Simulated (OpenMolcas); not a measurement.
# A workflow on C2F5 (SMILES F[C](F)C(F)(F)F), part 2 of 3

OpenMolcas 26.06. Earlier steps stand in the parts before.

### 5 The energy along one coordinate at SC-NEVPT2(3,3)/ANO-R1 (sfX2C, RICD fitting, pt2 variant SC-NEVPT2) (run 4)

The input, step4.input:

```
* C2F5 NEVPT2
>>> COPY $CurrDir/step2.RasOrb $Project.RasOrb
>>> ForEach K in (1, 2, 3, 4, 5, 6, 7, 8, 9)

&GATEWAY
  Coord
  $CurrDir/point$K.xyz
  Basis
  ANO-R1
  Group
  NoSym
  RICD

&SEWARD

&RASSCF
  FileOrb
  $Project.RasOrb
  Spin
  2
  Nactel
  3 0 0
  Inactive
  27
  Ras2
  3
  OrbListing
  Nothing
  OrbAppear
  Compact

&CASPT2
  SC-NEVPT2
  Frozen
  7
>>> EndDo
```

Started as:

```sh
$ export MOLCAS_MEM=1860
$ pymolcas step4.input > step4.log
```

What it wrote:

```text
--- Start Module: gateway ---

                                              &GATEWAY

                       available to each process: 1.9 GB of memory, 1 thread

++    Symmetry information:
      ---------------------

                    Character Table for C1

                             E
                    a        1  x, y, xy, Rz, z, xz, Ry, yz, Rx, I
--

++    Basis set information:
      ----------------------

      Basis set label: F.ANO-R...3S2P1D.

      Electronic valence basis set:
      ------------------
      Associated Effective Charge   9.000000 au
      Associated Actual Charge      9.000000 au
      Nuclear Model: Finite nucleus - Gaussian distribution
        Gaussian exponent, Xi/bohr**(-2):  5.35469E+08

      Shell  nPrim  nBasis  Cartesian Spherical Contaminant
         s      13       3        X
         p       8       2        X
         d       4       1                 X

      Basis set label: C.ANO-R...3S2P1D.

      Electronic valence basis set:
      ------------------
      Associated Effective Charge   6.000000 au
      Associated Actual Charge      6.000000 au
      Nuclear Model: Finite nucleus - Gaussian distribution
        Gaussian exponent, Xi/bohr**(-2):  6.80775E+08

      Shell  nPrim  nBasis  Cartesian Spherical Contaminant
         s      12       3        X
         p       7       2        X
         d       3       1                 X

      Basis set label: F.ANO-R...3S2P1D.

      Electronic valence basis set:
      ------------------
      Associated Effective Charge   9.000000 au
      Associated Actual Charge      9.000000 au
      Nuclear Model: Finite nucleus - Gaussian distribution
        Gaussian exponent, Xi/bohr**(-2):  5.35469E+08

      Shell  nPrim  nBasis  Cartesian Spherical Contaminant
         s      13       3        X
         p       8       2        X
         d       4       1                 X

      Basis set label: C.ANO-R...3S2P1D.

      Electronic valence basis set:
      ------------------
      Associated Effective Charge   6.000000 au
      Associated Actual Charge      6.000000 au
      Nuclear Model: Finite nucleus - Gaussian distribution
        Gaussian exponent, Xi/bohr**(-2):  6.80775E+08

      Shell  nPrim  nBasis  Cartesian Spherical Contaminant
         s      12       3        X
         p       7       2        X
         d       3       1                 X

      Basis set label: F.ANO-R...3S2P1D.

      Electronic valence basis set:
      ------------------
      Associated Effective Charge   9.000000 au
      Associated Actual Charge      9.000000 au
      Nuclear Model: Finite nucleus - Gaussian distribution
        Gaussian exponent, Xi/bohr**(-2):  5.35469E+08

      Shell  nPrim  nBasis  Cartesian Spherical Contaminant
         s      13       3        X
         p       8       2        X
         d       4       1                 X
--

++    Molecular structure info:
      -------------------------

                    ************************************************
                    **** Cartesian Coordinates / bohr, angstrom ****
                    ************************************************

     Center  Label                x              y              z                     x              y              z
        1      F1               2.846001      -1.419515       0.772271              1.506039      -0.751175       0.408668
        2      C2               0.504593      -0.705954       1.169491              0.267019      -0.373575       0.618868
        3      F3              -0.980997      -2.619888       1.697688             -0.519121      -1.386385       0.898378
        4      C4              -0.431500       0.908580      -0.605676             -0.228340       0.480800      -0.320510
        5      F5               1.092186       2.885782      -0.840588              0.577960       1.527090      -0.444820
        6      F6              -2.711379       1.693402       0.081712             -1.434800       0.896110       0.043240
        7      F7              -0.630639      -0.204733      -2.866072             -0.333720      -0.108340      -1.516660

                    ***************************************
                    *    InterNuclear Distances / bohr    *
                    ***************************************

               1 F1            2 C2            3 F3            4 C4            5 F5            6 F6
    1 F1       0.000000
    2 C2       2.479747        0.000000
    3 F3       4.116212        2.479740        0.000000
    4 C4       4.249798        2.575696        4.249414        0.000000
    5 F5       4.920646        4.157674        6.407288        2.507215        0.000000
    6 F6       6.407152        4.157241        4.920374        2.507249        4.091395        0.000000
    7 F7       5.176897        4.222055        5.175291        2.527551        4.077008        4.076987

               7 F7
    7 F7       0.000000

                    *******************************************
                    *    InterNuclear Distances / angstrom    *
                    *******************************************

[... 165 lines left out ...]
                                         RASSCF iterations: Energy and convergence statistics
[... 22 lines left out ...]
      conf/sym  111     Coeff  Weight
[... 24 lines left out ...]
      Final state energy(ies):
[... 106 lines left out ...]
      Spin density orbitals for root   1 are written to the SPDORB.1 file
[... 93 lines left out ...]
      Reference energy:        -573.5528221335
[... 16 lines left out ...]
      Total energy:            -574.7249752749
[... 326 lines left out ...]
      Convergence after  9 iterations
[... 16 lines left out ...]
      Natural orbitals and occupation numbers for root  1
[... 23 lines left out ...]
::    RASSCF root number  1 Total energy:   -573.57274340
[... 115 lines left out ...]
 ###    WARNING: User changed nr of frozen orbitals.                         ###
[... 84 lines left out ...]
      Total energy:            -574.7432131221
[... 15 lines left out ...]
      Reference weight:           0.79721
[... 316 lines left out ...]
      Note: transformation to natural orbitals
[... 12 lines left out ...]
      *                                                    Final results                                                     *
[... 20 lines left out ...]
      Von Neumann Entropy (Root   1) =  0.61098
[... 158 lines left out ...]
      Imaginary shift                            0.00
[... 40 lines left out ...]
      Reference weight:           0.79558
[... 27 lines left out ...]
::    SC-NEVPT2 Root  1     Total energy:   -574.73381084
[... 304 lines left out ...]
      printout of CI-coefficients larger than  0.05 for root  1
[... 14 lines left out ...]
++    Final optimization conditions:
[... 46 lines left out ...]
      Dipole Moment (debye):
[... 148 lines left out ...]
 Compute H0 matrices for state    1
[... 29 lines left out ...]
  FINAL SC-NEVPT2 RESULT:
[... 237 lines left out ...]
      Nuclear repulsion energy =  315.50379531
[... 89 lines left out ...]
      energy=    -573.494709
[... 19 lines left out ...]
      RASSCF energy for state  1                   -573.49470932
[... 115 lines left out ...]
      Natural orbitals for root   1 are written to the RASORB.1 file
[... 92 lines left out ...]
  FINAL PC-NEVPT2 RESULT:
[... 15 lines left out ...]
      Reference energy:        -573.4947093209
[... 303 lines left out ...]
                                         RASSCF iterations: Energy and convergence statistics
[... 22 lines left out ...]
      conf/sym  111     Coeff  Weight
[... 26 lines left out ...]
      Final state energy(ies):
[... 105 lines left out ...]
      Spin density orbitals for root   1 are written to the SPDORB.1 file
[... 93 lines left out ...]
      Reference energy:        -573.4743672079
[... 16 lines left out ...]
      Total energy:            -574.6416873375
[... 310 lines left out ...]
      Convergence after 12 iterations
[... 16 lines left out ...]
      Natural orbitals and occupation numbers for root  1
[... 23 lines left out ...]
::    RASSCF root number  1 Total energy:   -573.47839492
[... 114 lines left out ...]
 ###    WARNING: User changed nr of frozen orbitals.                         ###
[... 84 lines left out ...]
      Total energy:            -574.6389938246
[... 15 lines left out ...]
      Reference weight:           0.79502
[... 316 lines left out ...]
      Note: transformation to natural orbitals
[... 12 lines left out ...]
      *                                                    Final results                                                     *
[... 20 lines left out ...]
      Von Neumann Entropy (Root   1) =  0.71968
[... 159 lines left out ...]
      Imaginary shift                            0.00
[... 40 lines left out ...]
      Reference weight:           0.79525
[... 27 lines left out ...]
::    SC-NEVPT2 Root  1     Total energy:   -574.63831586
[... 305 lines left out ...]
      printout of CI-coefficients larger than  0.05 for root  1
[... 12 lines left out ...]
++    Final optimization conditions:
[... 46 lines left out ...]
      Dipole Moment (debye):
[... 17 lines left out ...]
      Mulliken spin population per centre
      ---------------------------

                F1      C2      F3      C4      F5      F6      F7
      Total    0.0000  0.0003  0.0000  0.8622  0.0459  0.0459  0.0457

      Total electronic spin=    1.000000
--

      LoProp population analysis for root number:  1
      -----------------------------------------------

++    LoProp analysis:
      ----------------

++    Static properties:
      ------------------

      LoProp Charges per center

                   F1       C2       F3       C4       F5       F6       F7
      Nuclear      9.0000   6.0000   9.0000   6.0000   9.0000   9.0000   9.0000
      Electronic  -9.1924  -5.6151  -9.1924  -5.3217  -9.2231  -9.2231  -9.2322

      Total       -0.1924   0.3849  -0.1924   0.6783  -0.2231  -0.2231  -0.2322
--

      Natural Bond Order analysis for root number:  1

++    Natural Bond Order analysis
      ---------------------------
      Based on LoProp computed density
      -------------------------------------------------------------------------------------
      Atom A       Atom B       Bond Order
      -------------------------------------------------------------------------------------
      NBO located      1.000 non-bonded electrons on atom F1
      NBO located      1.008 non-bonded electrons on atom F1
      NBO located      0.995 non-bonded electrons on atom F1
      NBO located      0.996 non-bonded electrons on atom C2
      NBO located      1.000 non-bonded electrons on atom F3
      NBO located      0.997 non-bonded electrons on atom F3
      NBO located      0.996 non-bonded electrons on atom C4
      NBO located      1.000 non-bonded electrons on atom F5
      NBO located      0.996 non-bonded electrons on atom F5
      NBO located      1.000 non-bonded electrons on atom F6
      NBO located      1.007 non-bonded electrons on atom F6
      NBO located      1.000 non-bonded electrons on atom F7
      NBO located      0.997 non-bonded electrons on atom F7
      The remaining   17.343 electrons are to be considered as diffuse
--

--

      Average orbitals are written to the RASORB file
      Natural orbitals for root   1 are written to the RASORB.1 file
      Spin density orbitals for root   1 are written to the SPDORB.1 file

--- Stop Module: rasscf /rc=_RC_ALL_IS_WELL_ ---
--- Module rasscf spent 3 seconds ---

--- Start Module: caspt2 ---

                                              &CASPT2

                       available to each process: 1.9 GB of memory, 1 thread

 ###############################################################################
 ###    WARNING: User changed nr of frozen orbitals.                         ###
 ###############################################################################

++    Wave function specifications:
      -----------------------------

      Number of closed shell electrons          40
      Number of electrons in active shells       3
      Max number of holes in RAS1 space          0
      Max number of electrons in RAS3 space      0
      Number of inactive orbitals               20
      Number of active orbitals                  3
      Number of secondary orbitals              68
      Spin quantum number                      0.5
      State symmetry                             1
      Number of CSFs                             8
      Number of CASSCF root(s) available         1
      NEVPT2 state passed to geometry opt.       1
      A file JOBMIX will be created
      This is a CASSCF or RASSCF reference function
--

++    Orbital specifications:
      -----------------------

      Symmetry species                           1
                                                 a
      Frozen orbitals                            7
      Inactive orbitals                         20
      Active orbitals                            3
      Secondary orbitals                        68
      Deleted orbitals                           0
      Number of basis functions                 98
--

++    NEVPT2 specifications:
      ----------------------

      Type of calculation                        SS-NEVPT2
      Internal contraction for energies          partially and strongly contracted
                                                 (PC-NEVPT2 and SC-NEVPT2)
      Denominator threshold for SC-NEVPT2        1.00E-09
      Fock operator                              state-specific
      0th-order Hamiltonian                      DYALL
      IPEA shift                                 0.00
      Real shift                                 0.00
      Imaginary shift                            0.00
      The input orbitals will be transformed to quasi-canonical
--

--------------------------------------------------------------------------------
 Estimated memory requirements:
  POLY3 :                   250248
  RHS:                     1268444
  SIGMA :                  1235320
  PRPCTL:                        0
 Available workspace:    232482756

++ NEVPT2 computation for group   1

********************************************************************************
 Multi-State initialization phase begins for group   1
--------------------------------------------------------------------------------
********************************************************************************
 Compute H0 matrices for state    1
--------------------------------------------------------------------------------
--------------------------------------------------------------------------------
 H0 matrices have been computed.

********************************************************************************
  NEVPT2 EQUATION SOLUTION
--------------------------------------------------------------------------------

  Total nr of NEVPT2 parameters:
   Before reduction:     1334116
   After  reduction:     1322144

 Variance of |WF0>:       6.1219126668
-----------------------------------------------------------------------------------------------------------------------------

  FINAL PC-NEVPT2 RESULT:

      Reference energy:        -573.4800708647
      E2 (Non-variational):      -1.1568619738
      E2 (Variational):          -1.1568619738
      Total energy:            -574.6369328385
      Residual norm:              0.0000000000
      Reference weight:           0.79537

      Contributions to the PC-NEVPT2 correlation energy
      Active & Virtual Only:         -0.0101648900
      One Inactive Excited:          -0.0709095534
      Two Inactive Excited:          -1.0757875304

  FINAL SC-NEVPT2 RESULT:

      Reference energy:        -573.4800708647
      E2 (Non-variational):      -1.1568323753
      E2 (Variational):          -1.1568323753
      Total energy:            -574.6369032400
      Residual norm:              0.0000000000
      Reference weight:           0.79541

      Contributions to the SC-NEVPT2 correlation energy
      Active & Virtual only:         -0.0101646766
      One Inactive Excited:          -0.0708807796
      Two Inactive Excited:          -1.0757869191

   (Skip denominator check etc. with SC-NEVPT2 wavefunction)

   (Skipping property calculation,
    use PROP keyword to activate)
--

  Total SC-NEVPT2 energies:
::    SC-NEVPT2 Root  1     Total energy:   -574.63690324

  A NEW JOBIPH FILE NAMED 'JOBMIX' IS PREPARED.
********************************************************************************
--- Stop Module: caspt2 /rc=_RC_ALL_IS_WELL_ ---
--- Module caspt2 spent 1 second ---

>>> END FOREACH

.##################.
.# Happy landing! #.
.##################.

    Timing: Wall=76.73 User=71.30 System=4.39
```

Wall time 77 s (1 thread of Arm Neoverse V2, shared host); peak memory 0.087 GiB.

The scan, from its lowest point:

| C4–C2 (Å) | energy (kJ/mol) |
| --- | --- |
| 1.363 | 45.8 |
| 1.514 | 0.0 |
| 1.666 | 22.6 |
| 1.893 | 100.9 |
| 2.196 | 203.1 |
| 2.574 | 264.5 |
| 3.029 | 271.8 |
| 3.634 | 273.3 |
| 4.543 | 277.1 |

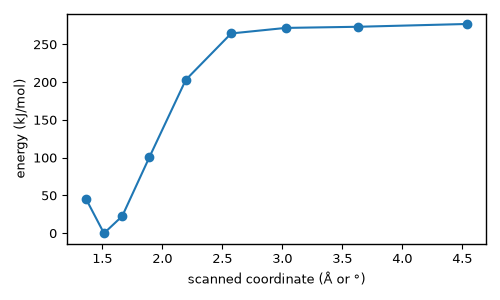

Energy along the scan.

(Part 2 of 3 ends here.)
